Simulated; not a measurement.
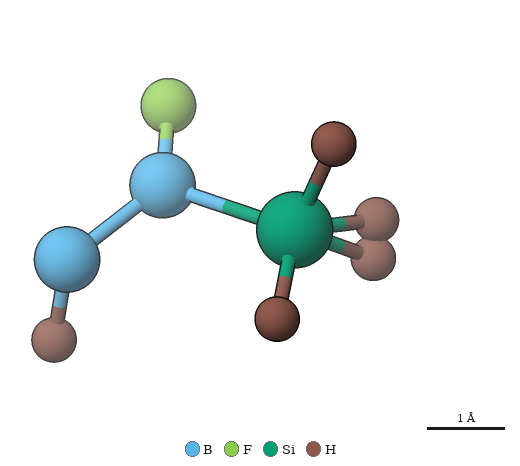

Starting structure of B₂SiH₅F. A ball-and-stick model, seen from a free direction.

All numbers below come from RKS PBE-D4/def2-SVP.

Input
```yaml
crystal:
  periodic: [false, false, false]
  atoms:
    - {symbol: B, position_ang: [-0.250767, 1.135719, -1.270911]}
    - {symbol: B, position_ang: [0.816942, 0.457788, -0.220723]}
    - {symbol: F, position_ang: [2.111658, 0.657685, -0.021574]}
    - {symbol: Si, position_ang: [-0.127665, -0.955981, 0.963351]}
    - {symbol: H, position_ang: [-0.525528, 0.595923, -2.305759]}
    - {symbol: H, position_ang: [0.765530, -2.048275, 1.123028]}
    - {symbol: H, position_ang: [0.506318, -2.286875, 0.750342]}
    - {symbol: H, position_ang: [-1.576410, -1.070533, 0.640681]}
    - {symbol: H, position_ang: [0.004937, -0.575466, 2.397280]}
basis:
  gaussian: {orbitals: def2-SVP}
hamiltonian: {xc: pbe, dispersion: d4}
relax: {f_tol: 0.03, max_steps: 250}
```

Command:
```bash
dft run in.yaml --threads 2 --pin off --events-out ev --progress --plain --max-ram 4352MiB
```

### What does the optimiser find from here?

Over 23 accepted moves (24 points after the start) the energy falls by 681.4 kJ/mol. The largest force component goes from 17 to 0.017 eV/Å. The line search rejected the trial step at point 14 of the run, counted from 0. The forces were under the threshold at step 18 (counted from 0), but the run went on from there. The largest move after the best rigid fit is that of H6, 1.51 Å. By element the largest moves are H 1.51 Å, Si 0.98 Å, F 0.94 Å, B 0.76 Å. Among the contacts that change: Si4–H6 1.420 → 3.658 Å, Si4–H7 1.489 → 3.045 Å, B1–Si4 3.063 → 1.880 Å, B2–Si4 2.072 → 2.483 Å. New bonds form: B1–Si4 (3.06 → 1.88 Å). Bonds break: Si4–H6 (1.42 → 3.66 Å), Si4–H7 (1.49 → 3.04 Å). Among the angles between lasting bonds that change: B1–B2–F3 131.9° → 172.3°, B2–B1–H5 121.0° → 139.1°. Cost: 32 s on 2 threads of Arm Neoverse V1 (shared host).

Step by step:

| step | E − E(0), kJ/mol | largest force component, eV/Å | note |
| --- | --- | --- | --- |
| 0 | 0.00 | 16.8120 |  |
| 1 | -361.61 | 5.0039 |  |
| 2 | -443.30 | 2.4766 |  |
| 3 | -496.30 | 1.2626 |  |
| 4 | -539.14 | 1.5129 |  |
| 5 | -574.31 | 1.3329 |  |
| 6 | -601.73 | 0.6020 |  |
| 7 | -625.73 | 0.7988 |  |
| 8 | -646.10 | 0.9857 |  |
| 9 | -656.52 | 1.0342 |  |
| 10 | -668.93 | 0.7527 |  |
| 11 | -674.78 | 0.6714 |  |
| 12 | -675.83 | 0.5844 |  |
| 13 | -679.58 | 0.3675 |  |
| 14 | -678.07 | 0.3282 | rejected |
| 15 | -680.63 | 0.1324 |  |
| 16 | -680.98 | 0.0536 |  |
| 17 | -681.08 | 0.0414 |  |
| 18 | -681.15 | 0.0175 |  |
| 19 | -681.21 | 0.0961 |  |
| 20 | -681.26 | 0.0765 |  |
| 21 | -681.32 | 0.0556 |  |
| 22 | -681.34 | 0.0683 |  |
| 23 | -681.36 | 0.0430 |  |
| 24 | -681.37 | 0.0166 |  |

The structure at the end:

```xyz
9

B    -0.0768    0.4728   -0.9945
B     1.2092    1.0880   -0.3825
F     2.2225    1.5375    0.2780
Si   -0.6465   -0.1775    0.6746
H    -0.6204    0.3791   -2.0663
H     0.7119   -3.5551    1.0275
H     0.6710   -2.9210    0.5920
H    -1.9026   -0.9453    0.9955
H     0.1568    0.0315    1.9315
```

The end point in the same view:

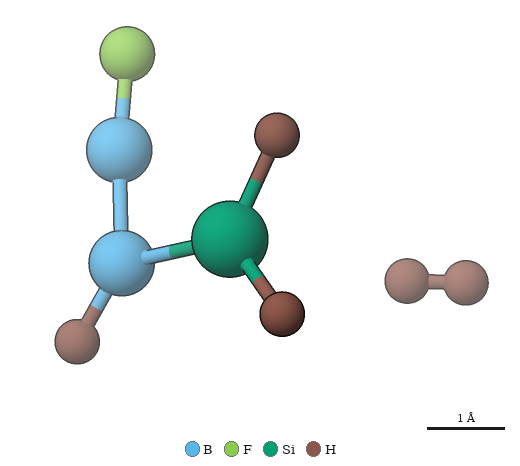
